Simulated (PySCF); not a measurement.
# Geometry relaxation of CO$_{2}$ (charge +1)

System: CO$_{2}$, charge +1, multiplicity 2.
Method: BP86/def2-SVP, UKS (PySCF 2.14.0).

The atoms were displaced at random from an optimised geometry. The geometry is that of the parent species in another charge or spin state. Figures and captions count atoms from 1; the log counts them from 0 in places.

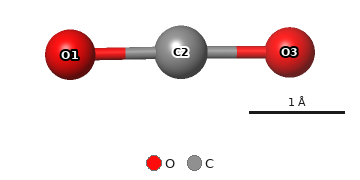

**Figure 1.** The starting structure (ball-and-stick view, seen on its broad side; atoms are numbered from 1 in the order of the input). Bond lengths as drawn: C–O 1.15 to 1.17 Å.

## The input (job.py)
```python
import numpy
from pyscf import gto, dft, symm
from pyscf.hessian import thermo
from pyscf.geomopt.geometric_solver import kernel as optimise

system = gto.M(
    atom=[
    ('O', (0.369568, -1.088596, 0.084554)),
    ('C', (0.006763, 0.025406, 0.009172)),
    ('O', (-0.345386, 1.119393, -0.090823)),
],
    max_memory=1860,
    verbose=3,
    charge=1,
    spin=1,
    basis='def2-svp',
)

myscf = dft.UKS(system, xc='bp86')
myscf.grids.level = 4
myscf.conv_tol = 1e-10
myscf = myscf.newton()
converged, mol_eq = optimise(myscf, maxsteps=80)
print('converged:', converged)
print(mol_eq.tostring())

myscf.reset(mol_eq)
system = mol_eq
myscf.kernel()
e_tot = myscf.e_tot
print(f'total energy: {e_tot:.8f} hartree')
hess = myscf.Hessian().kernel()
modes = thermo.harmonic_analysis(system, hess)
print('frequencies (1/cm)', numpy.round(modes['freq_wavenumber'], 1))
symm.geom.TOLERANCE = 1e-3  # for the symmetry number
th = thermo.thermo(myscf, modes['freq_au'], 298.15, 101325)
thermo.dump_thermo(system, th)
```

Command:
```bash
OMP_NUM_THREADS=1 python job.py
```

## Output
```
#|     Arguments passed to driver run_optimizer():      |#
customengine              <pyscf.geomopt.geometric_solver.PySCFEngine object>
maxiter                   80
----------------------------------------------------------
Custom engine selected.
Bonds will be generated from interatomic distances less than 1.20 times sum of covalent radii
9 internal coordinates being used (instead of 9 Cartesians)
Internal coordinate system (atoms numbered from 1):
Distance 1-2
Distance 2-3
LinearAngleX 1-2-3
LinearAngleY 1-2-3
Translation-X 1-3
Translation-Y 1-3
Translation-Z 1-3
Rotation-A 1-3
Rotation-B 1-3
Rotation-C 1-3
<class 'geometric.internal.Distance'> : 2
<class 'geometric.internal.LinearAngle'> : 2
<class 'geometric.internal.TranslationX'> : 1
<class 'geometric.internal.TranslationY'> : 1
<class 'geometric.internal.TranslationZ'> : 1
<class 'geometric.internal.RotationA'> : 1
<class 'geometric.internal.RotationB'> : 1
<class 'geometric.internal.RotationC'> : 1
> ===== Optimization Info: ====
> Job type: Energy minimization
> Maximum number of optimization cycles: 80
> Initial / maximum trust radius (Angstrom): 0.100 / 0.300
> Convergence Criteria:
> Will converge when all 5 criteria are reached:
>  |Delta-E| < 1.00e-06
>  RMS-Grad  < 3.00e-04
>  Max-Grad  < 4.50e-04
>  RMS-Disp  < 1.20e-03
>  Max-Disp  < 1.80e-03
> === End Optimization Info ===

Geometry optimization cycle 1
Cartesian coordinates (Angstrom)
 Atom        New coordinates             dX        dY        dZ
   O   0.369568  -1.088596   0.084554    0.000000  0.000000  0.000000
   C   0.006763   0.025406   0.009172    0.000000  0.000000  0.000000
   O  -0.345386   1.119393  -0.090823    0.000000  0.000000  0.000000

WARN: Mole.unit (angstrom) is changed to Bohr

WARN: HOMO -0.412069998523717 >= LUMO -0.412069998523716

converged SCF energy = -187.94822307621  <S^2> = 0.76084078  2S+1 = 2.0108116
--------------- SecondOrderUKS_Scanner gradients ---------------
         x                y                z
0 O    -0.0101158943     0.0314964116    -0.0030146149
1 C    -0.0075395009     0.0229104940    -0.0010595032
2 O     0.0176555123    -0.0544069077     0.0040742826
----------------------------------------------
cycle 1: E = -187.948223076  dE = -187.948  norm(grad) = 0.0705318
Step    0 : Gradient = 4.072e-02/5.734e-02 (rms/max) Energy = -187.9482230762
Hessian Eigenvalues: 5.00000e-02 5.00000e-02 5.00000e-02 ... 2.50000e-01 1.19044e+00 1.32068e+00

Geometry optimization cycle 2
Cartesian coordinates (Angstrom)
 Atom        New coordinates             dX        dY        dZ
   O   0.374673  -1.105210   0.087362    0.005105 -0.016614  0.002808
   C   0.008096   0.022735   0.006434    0.001333 -0.002671 -0.002738
   O  -0.351828   1.138678  -0.090898   -0.006442  0.019285 -0.000075
converged SCF energy = -187.950180846469  <S^2> = 0.76206669  2S+1 = 2.0120305
--------------- SecondOrderUKS_Scanner gradients ---------------
         x                y                z
0 O    -0.0000984151     0.0005698316    -0.0005796436
1 C    -0.0037010335     0.0109449228     0.0001192534
2 O     0.0037991221    -0.0115137148     0.0004606129
----------------------------------------------
cycle 2: E = -187.950180846  dE = -0.00195777  norm(grad) = 0.0167745
Step    1 : Displace = 1.570e-02/2.033e-02 (rms/max) Trust = 1.000e-01 (=) Grad = 9.685e-03/1.213e-02 (rms/max) E (change) = -187.9501808465 (-1.958e-03) Quality = 1.141
Hessian Eigenvalues: 5.00000e-02 5.00000e-02 5.00000e-02 ... 2.49076e-01 1.06311e+00 1.24869e+00

Geometry optimization cycle 3
Cartesian coordinates (Angstrom)
 Atom        New coordinates             dX        dY        dZ
   O   0.375172  -1.107457   0.088707    0.000498 -0.002247  0.001346
   C   0.009055   0.020905   0.004275    0.000959 -0.001830 -0.002159
   O  -0.353273   1.142716  -0.090093   -0.001445  0.004037  0.000805
converged SCF energy = -187.95027186299  <S^2> = 0.76230764  2S+1 = 2.01227
--------------- SecondOrderUKS_Scanner gradients ---------------
         x                y                z
0 O     0.0009669589    -0.0028199253    -0.0001095225
1 C    -0.0019501287     0.0057080872     0.0001881069
2 O     0.0009829460    -0.0028875581    -0.0000785186
----------------------------------------------
cycle 3: E = -187.950271863  dE = -9.10165e-05  norm(grad) = 0.00739121
Step    2 : Displace = 3.419e-03/4.384e-03 (rms/max) Trust = 1.414e-01 (+) Grad = 4.267e-03/6.035e-03 (rms/max) E (change) = -187.9502718630 (-9.102e-05) Quality = 1.241
Hessian Eigenvalues: 4.99998e-02 5.00000e-02 5.00000e-02 ... 2.49076e-01 7.63214e-01 1.41955e+00

Geometry optimization cycle 4
Cartesian coordinates (Angstrom)
 Atom        New coordinates             dX        dY        dZ
   O   0.374924  -1.107306   0.089632   -0.000248  0.000151  0.000925
   C   0.009788   0.019542   0.002555    0.000733 -0.001363 -0.001721
   O  -0.353747   1.143898  -0.089301   -0.000474  0.001182  0.000792
converged SCF energy = -187.950289575769  <S^2> = 0.76235076  2S+1 = 2.0123129
--------------- SecondOrderUKS_Scanner gradients ---------------
         x                y                z
0 O     0.0006745336    -0.0020036784     0.0000019636
1 C    -0.0007407261     0.0021359418     0.0001394789
2 O     0.0000660773    -0.0001319754    -0.0001414356
----------------------------------------------
cycle 4: E = -187.950289576  dE = -1.77128e-05  norm(grad) = 0.00310514
Step    3 : Displace = 1.687e-03/2.306e-03 (rms/max) Trust = 2.000e-01 (+) Grad = 1.793e-03/2.265e-03 (rms/max) E (change) = -187.9502895758 (-1.771e-05) Quality = 1.317
Hessian Eigenvalues: 4.99985e-02 5.00000e-02 5.00000e-02 ... 2.49076e-01 6.27961e-01 1.40512e+00

Geometry optimization cycle 5
Cartesian coordinates (Angstrom)
 Atom        New coordinates             dX        dY        dZ
   O   0.374560  -1.106662   0.090204   -0.000364  0.000644  0.000572
   C   0.010232   0.018756   0.001428    0.000444 -0.000786 -0.001126
   O  -0.353820   1.144020  -0.088749   -0.000073  0.000122  0.000553
converged SCF energy = -187.950293625651  <S^2> = 0.7623323  2S+1 = 2.0122945
--------------- SecondOrderUKS_Scanner gradients ---------------
         x                y                z
0 O     0.0001642568    -0.0004828592    -0.0000057930
1 C    -0.0000493658     0.0001093847     0.0000786703
2 O    -0.0001148865     0.0003735496    -0.0000728296
----------------------------------------------
cycle 5: E = -187.950293626  dE = -4.04988e-06  norm(grad) = 0.00066242
Step    4 : Displace = 1.045e-03/1.439e-03 (rms/max) Trust = 2.828e-01 (+) Grad = 3.824e-04/5.101e-04 (rms/max) E (change) = -187.9502936257 (-4.050e-06) Quality = 1.129
Hessian Eigenvalues: 4.99937e-02 5.00000e-02 5.00000e-02 ... 2.49076e-01 6.53659e-01 1.22669e+00

Geometry optimization cycle 6
Cartesian coordinates (Angstrom)
 Atom        New coordinates             dX        dY        dZ
   O   0.374423  -1.106442   0.090336   -0.000137  0.000220  0.000131
   C   0.010300   0.018672   0.001179    0.000067 -0.000083 -0.000249
   O  -0.353751   1.143879  -0.088632    0.000070 -0.000141  0.000116
converged SCF energy = -187.950293861866  <S^2> = 0.76231866  2S+1 = 2.012281
--------------- SecondOrderUKS_Scanner gradients ---------------
         x                y                z
0 O     0.0000112364    -0.0000217711    -0.0000186878
1 C     0.0000252806    -0.0000978342     0.0000476485
2 O    -0.0000365144     0.0001196178    -0.0000289370
----------------------------------------------
cycle 6: E = -187.950293862  dE = -2.36216e-07  norm(grad) = 0.000172944
```

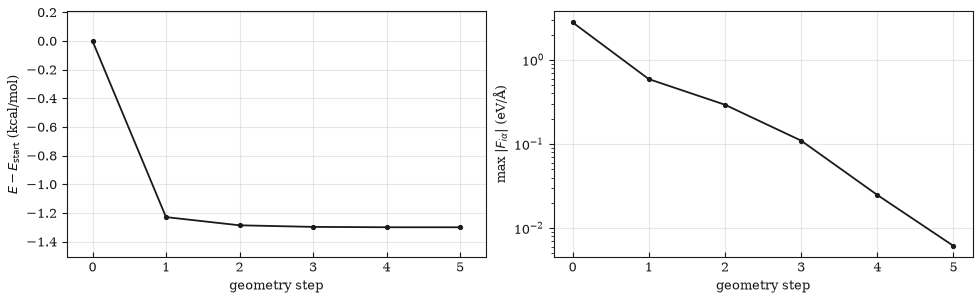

**Figure 2.** Progress of the relaxation, step by step (steps are counted from 0).

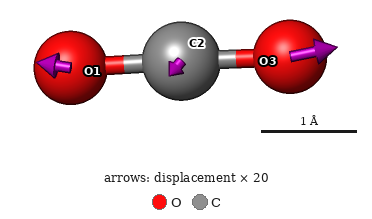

**Figure 3.** The starting structure with the displacements as pink arrows, magnified 20 times (ball-and-stick view, seen at a tilt). The two geometries are laid on each other by the best rigid fit. The energy falls by 1.30 kcal/mol in 5 geometry steps. The largest force component goes from 2.8 to 0.0062 eV/Å. The largest move after the best rigid fit is that of O3, 0.026 Å. Largest moves by element: O 0.026 Å, C 0.011 Å. Distances before and after: C2–O3 1.154 → 1.186 Å, O1–C2 1.174 → 1.186 Å. (Atoms are counted from 1 in the order of the input.)

```
Step    5 : Displace = 2.529e-04/2.748e-04 (rms/max) Trust = 3.000e-01 (+) Grad = 9.985e-05/1.284e-04 (rms/max) E (change) = -187.9502938619 (-2.362e-07) Quality = 1.083
Hessian Eigenvalues: 4.99937e-02 5.00000e-02 5.00000e-02 ... 2.49076e-01 6.53659e-01 1.22669e+00
Converged! =D

converged: True
O           0.37442328       -1.10644166        0.09033565
C           0.01029964        0.01867222        0.00117894
O          -0.35375062        1.14387908       -0.08863245

WARN: HOMO -0.406724831025489 >= LUMO -0.406724831025489

converged SCF energy = -187.950294033513  <S^2> = 0.76231829  2S+1 = 2.0122806
total energy: -187.95029403 hartree
frequencies (1/cm) [ 443.6  540.  1274.8 1702.9]
temperature 298.1500 [K]
pressure 101325.00 [Pa]
Rotational constants [GHz] 539097121.04179 11.22893 11.22893
Symmetry number 1
Zero-point energy (ZPE) 0.00902 [Eh]   23693.900 [J/mol]
                           tot       elec      trans        rot        vib
Entropy [J/mol/K]       228.458      5.763    155.944     60.827      5.925
Cv [J/mol/K]             32.224      0.000     12.472      8.314     11.438
Cp [J/mol/K]             40.539      0.000     20.786      8.314     11.438
Internal energy [J/mol]                      3718.434   2478.956  24954.076
Internal energy [Eh]   -187.93843  -187.95029
Enthalpy [J/mol]                             6197.391   2478.956  24954.076
Enthalpy [Eh]          -187.93748
Gibbs free energy [J/mol]                  -40297.197 -15656.628  23187.684
Gibbs free energy [Eh] -187.96343
```

## Trajectory as extended XYZ (Å, eV, eV/Å), 6 frames, from step=0 to step=5
```
3
Properties=species:S:1:pos:R:3:forces:R:3 step=0 energy=-5114.33169
O     0.3696   -1.0886    0.0846    0.5202  -1.6196   0.1550
C     0.0068    0.0254    0.0092    0.3877  -1.1781   0.0545
O    -0.3454    1.1194   -0.0908   -0.9079   2.7977  -0.2095
3
Properties=species:S:1:pos:R:3:forces:R:3 step=1 energy=-5114.38497
O     0.3747   -1.1052    0.0874    0.0051  -0.0293   0.0298
C     0.0081    0.0227    0.0064    0.1903  -0.5628  -0.0061
O    -0.3518    1.1387   -0.0909   -0.1954   0.5921  -0.0237
3
Properties=species:S:1:pos:R:3:forces:R:3 step=2 energy=-5114.38744
O     0.3752   -1.1075    0.0887   -0.0497   0.1450   0.0056
C     0.0091    0.0209    0.0043    0.1003  -0.2935  -0.0097
O    -0.3533    1.1427   -0.0901   -0.0505   0.1485   0.0040
3
Properties=species:S:1:pos:R:3:forces:R:3 step=3 energy=-5114.38792
O     0.3749   -1.1073    0.0896   -0.0347   0.1030  -0.0001
C     0.0098    0.0195    0.0026    0.0381  -0.1098  -0.0072
O    -0.3537    1.1439   -0.0893   -0.0034   0.0068   0.0073
3
Properties=species:S:1:pos:R:3:forces:R:3 step=4 energy=-5114.38803
O     0.3746   -1.1067    0.0902   -0.0084   0.0248   0.0003
C     0.0102    0.0188    0.0014    0.0025  -0.0056  -0.0040
O    -0.3538    1.1440   -0.0887    0.0059  -0.0192   0.0037
3
Properties=species:S:1:pos:R:3:forces:R:3 step=5 energy=-5114.38804
O     0.3744   -1.1064    0.0903   -0.0006   0.0011   0.0010
C     0.0103    0.0187    0.0012   -0.0013   0.0050  -0.0024
O    -0.3538    1.1439   -0.0886    0.0019  -0.0062   0.0015
```

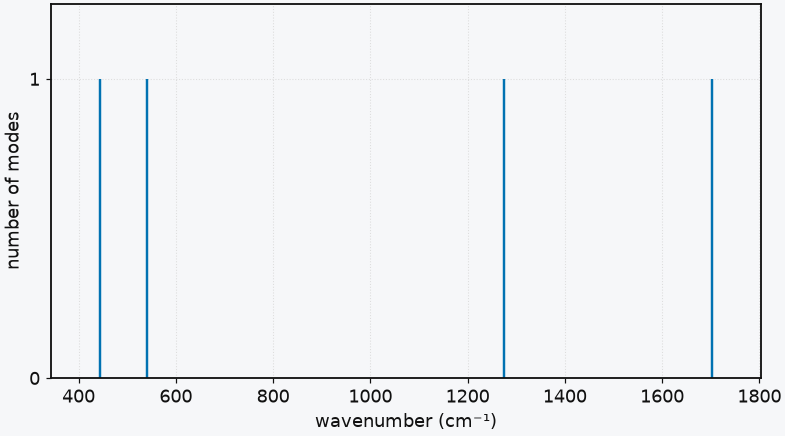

**Figure 4.** Harmonic vibrational wavenumbers from the force constants; neighbouring modes closer than 6 cm⁻¹ are counted in one stick. 4 modes from 444 to 1703 cm⁻¹, none imaginary.

## Results in brief

| quantity | value |
| --- | --- |
| outcome | converged |
| total energy | −187.950294 hartree |
| basis functions | 42 |
| ⟨S²⟩ | 0.762 |
| zero-point energy | 0.009025 hartree |
| wavenumbers, lowest and highest | 444 and 1703 cm⁻¹ |
| hardware | 1 thread of Arm Neoverse V1, 24 GiB of memory available, shared host |
| wall time | 62 s |
| peak memory | 0.79 GiB |

The record of the run, not the program, notes: dipole of an ion depends on the origin; symmetry number missed.
